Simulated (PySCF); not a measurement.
# SiHCl₃: a changed input and its effect

System: SiHCl₃.
Method of run A: RHF-CCSD(T), frozen core/def2-TZVPP, density fitting (PySCF 2.14.0).

The geometry comes from this level: PBE0-D4/def2-TZVP. Text and figures count atoms from 1; the logs count them from 0 in places.

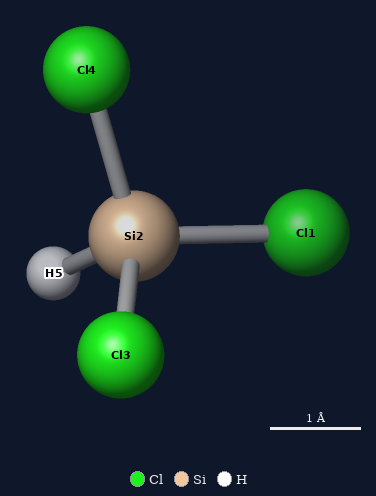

The structure as given in the input (ball-and-stick view, seen at a tilt; atoms are numbered from 1 in the order of the input). Bond lengths as drawn: Cl–Si 2.03 Å and H–Si 1.47 Å.

Input file, run A:
```python
import json, numpy as np
from pyscf import gto, scf, dft, mp, cc
EV, BOHR = 27.211386245988, 0.529177210903
mol = gto.M(atom="""
Cl 1.590663 -0.320145 1.162169
Si -0.082940 -0.005140 0.057961
Cl -0.013704 1.850035 -0.762538
Cl -0.192596 -1.394540 -1.417347
H -1.266384 -0.114148 0.921602
""", basis="def2-tzvpp", charge=0, spin=0, max_memory=4335, verbose=0)
def mean_field(mol, dm=None):
    mf = scf.RHF(mol).density_fit()
    mf.conv_tol = 1e-9
    mf.kernel(dm0=dm)
    if not mf.converged: mf = mf.newton().run(mf.mo_coeff, mf.mo_occ)
    assert mf.converged
    return mf
def d4(mol):
    return 0.0, np.zeros((5, 3))
def energy_and_gradient(mol, dm=None):
    mf = mean_field(mol, dm); e, g = d4(mol)
    return mf, (mf.e_tot + e) * EV, (mf.nuc_grad_method().kernel()[:5] + g) * EV / BOHR
out = {}
mf = mean_field(mol); frozen = 20
print(f"Hartree-Fock energy {mf.e_tot * EV:.6f} eV")
m2 = mp.MP2(mf, frozen=frozen or None).run()
out.update(reference=mf.e_tot * EV, same_spin=m2.e_corr_ss * EV, opposite_spin=m2.e_corr_os * EV, energy=m2.e_tot * EV, converged=True, frozen=frozen)
print(f"MP2 correlation {m2.e_corr * EV:.6f} eV")
c = cc.CCSD(mf, frozen=frozen or None); c.conv_tol = 1e-7; c.max_cycle = 80; eris = c.ao2mo(); c.kernel(eris=eris); t = c.ccsd_t(eris=eris)
t1 = c.t1 if isinstance(c.t1, tuple) else (c.t1, c.t1); t2 = c.t2 if isinstance(c.t2, tuple) else (c.t2,)
T1 = np.sqrt(sum((a**2).sum() for a in t1) / 2 / (mol.nelectron - 2 * frozen))
print(f"CCSD correlation {c.e_corr * EV:.6f} eV, (T) {t * EV:.6f} eV, T1 diagnostic {T1:.4f}")
out.update(ccsd=c.e_corr * EV, triples=t * EV, t1=T1, largest_double=max(abs(a).max() for a in t2 if a.size), energy=(c.e_tot + t) * EV, converged=bool(c.converged))
out['triplet_stable'] = bool(mf.stability(internal=False, external=True, return_status=True)[3])
out['s2'] = mf.spin_square()[0]; out['nelec'] = mol.nelec
print(f"Total energy {out['energy']:.6f} eV, <S^2> {out['s2']:.4f}")
json.dump(out, open("out.json", "w"), default=float)
```

Command:
```bash
OMP_NUM_THREADS=2 python run.py
```

Hardware: 2 threads of AMD EPYC, 23 GiB of memory available, shared host.

Output (run A):
```
Hartree-Fock energy -45394.747478 eV
MP2 correlation -18.533908 eV
CCSD correlation -20.017402 eV, (T) -0.865483 eV, T1 diagnostic 0.0087
Total energy -45415.630363 eV, <S^2> 0.0000
```

The input of run B differs as follows (lines with − go, lines with + come):
```diff
-Cl 1.590663 -0.320145 1.162169
-Si -0.082940 -0.005140 0.057961
-Cl -0.013704 1.850035 -0.762538
-Cl -0.192596 -1.394540 -1.417347
-H -1.266384 -0.114148 0.921602
+Cl 1.689584 -0.569579 0.882639
+Si -0.085129 -0.011473 0.071476
+Cl 0.011620 1.935478 -0.493508
+Cl -0.481788 -1.167189 -1.549042
+H -1.152838 -0.179990 1.066316
```

What does this change do to the results?

The energy is the same within 0.01 kcal/mol.

Output (run B):
```
Hartree-Fock energy -45394.747463 eV
MP2 correlation -18.533929 eV
CCSD correlation -20.017377 eV, (T) -0.865466 eV, T1 diagnostic 0.0087
Total energy -45415.630306 eV, <S^2> 0.0000
```

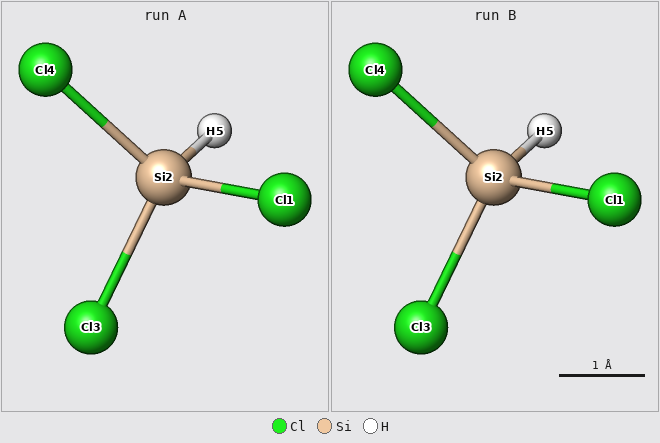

The two input geometries at one scale (ball-and-stick view, seen at a tilt). No atom moves by more than 0.005 Å after the best rigid fit.

The two runs side by side:

```csv
quantity,run A,run B
outcome,converged,converged
total energy (hartree),−1668.993632,−1668.993630
wall time (shared host),3.7 min,3.7 min
```
